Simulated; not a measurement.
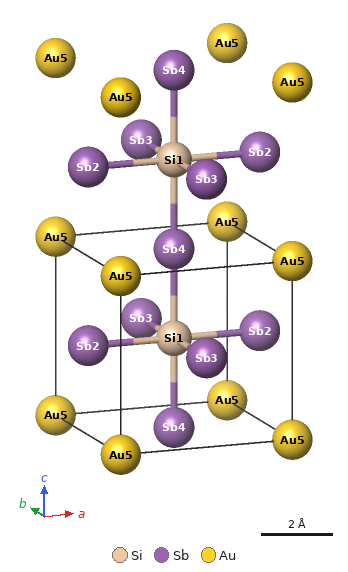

This is the input geometry for a relaxation of solid SiSb$_{3}$Au (a generated structure, set up in Pm-3m) (coarse preliminary run). A ball-and-stick model of the cell of the calculation, repeated 1 × 1 × 2 with one cell outlined, seen slightly off an axis.

Computed with DFT PBE, scalar-relativistic, plane waves, PAW.

The input:
```yaml
crystal:
  lattice:
    - [5.22023439, 0.0, 0.0]
    - [0.0, 5.22023439, 0.0]
    - [0.0, 0.0, 5.22023439]
  atoms:
    - { symbol: Si, position: [0.5, 0.5, 0.5] }
    - { symbol: Sb, position: [0.0, 0.5, 0.5] }
    - { symbol: Sb, position: [0.5, 0.0, 0.5] }
    - { symbol: Sb, position: [0.5, 0.5, 0.0] }
    - { symbol: Au, position: [0.0, 0.0, 0.0] }
basis:
  ecutwfc: 420
kpoints:
  mp_grid: { grid: [4, 4, 4] }
hamiltonian:
  xc: pbe
scf:
  occupations: { method: gaussian, width: 0.1 }
  lower_state_search: "off"
output:
  forces: true
  stress: true
  eigenvalues: true
relax:
  adjacent_minimum: "off"
  f_tol: 0.04
  max_steps: 70
  cell: { stress_tol: 0.4 }
```

Run as
```bash
dft run input.yaml --threads 1 --pin off --max-ram 2048MiB --backend cpu --events-out ev --progress --plain --runs-dir out
```

Q: What does the optimiser find from here?

A: After 1 accepted move (2 points after the start) the energy has fallen by 8.2 meV per atom. All forces vanish by symmetry, so only the cell relaxes. Pressure: −2.01 GPa at the start and 0.13 GPa at the end. The SCF was repeated once at an unchanged geometry on a basis and grid sized afresh for the cell, which shifted the energy by 0.3 meV per atom at most. No atom moves by more than 0.005 Å relative to the cell. The volume changes by −4.7 %, with a = b = c 5.220 → 5.137 Å (−1.6 %). Among the contacts that change: Si1–Sb2 2.610 → 2.569 Å. The space group stays Pm-3m (No. 221).

Final geometry:

```xyz
5
Lattice="5.1371 0.0000 0.0000 0.0000 5.1371 0.0000 0.0000 0.0000 5.1371" Properties=species:S:1:pos:R:3 pbc="T T T"
Si    2.5685    2.5685    2.5685
Sb    0.0000    2.5685    2.5685
Sb    2.5685    0.0000    2.5685
Sb    2.5685    2.5685    0.0000
Au    0.0000    0.0000    0.0000
```

The end point in the same view:

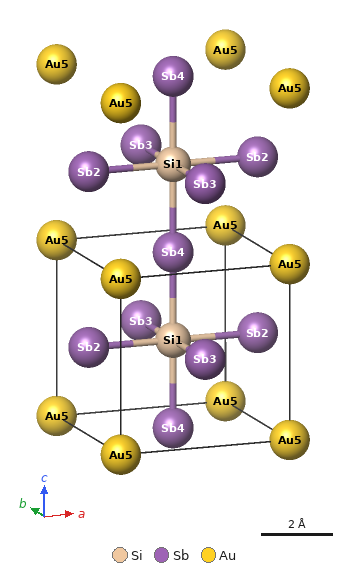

The PBE cell relaxation behind this (5 atoms in its input) took 6.6 s of wall time on one thread of Intel Xeon 6975P-C (Granite Rapids), with a peak memory of 0.46 GiB. The host was shared, and the program was a development build.
